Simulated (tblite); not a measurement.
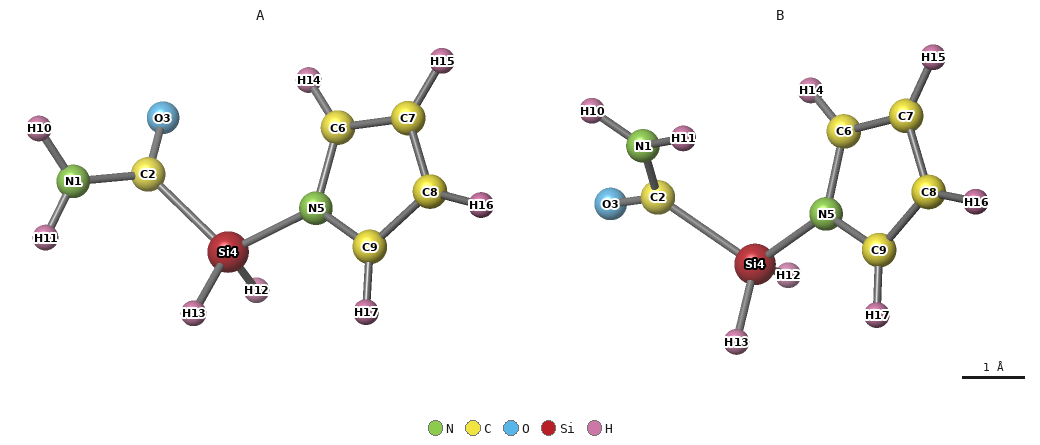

Two geometries of C5H8N2OSi, drawn at one scale. One is the start of a relaxation, the other its converged end. Style: ball-and-stick. Shown at a tilt.

The calculation used GFN2-xTB geometry optimisation, gas phase (tblite). 

Question: Which geometry has the lower energy?

Answer: Structure B is the relaxed one. The largest move after the best rigid fit is that of H11, 2.62 Å. By element the largest moves are H 2.62 Å, O 1.85 Å, N 1.04 Å, C 0.42 Å, Si 0.40 Å. Near-neighbour distances that change, for instance: C2–Si4 1.846 → 1.923 Å, N1–H11 1.060 → 1.005 Å, N1–H10 1.055 → 1.009 Å, N1–C2 1.394 → 1.351 Å. Bond angles that change, for instance: N5–C6–H14 128.9° → 120.4°, C8–C9–H17 125.5° → 130.2°, N5–C9–H17 124.6° → 120.1°. Groups turn about C2–Si4 by about 90°, N1–C2 by about 35°. Over 215 geometry steps the energy falls by 0.753 eV.

Timing: the GFN2-xTB geometry optimisation behind this (17 atoms in its input) took 2.6 s of wall time on one thread of Arm Neoverse N1, with a peak memory of 0.18 GiB. The host was shared with other jobs.
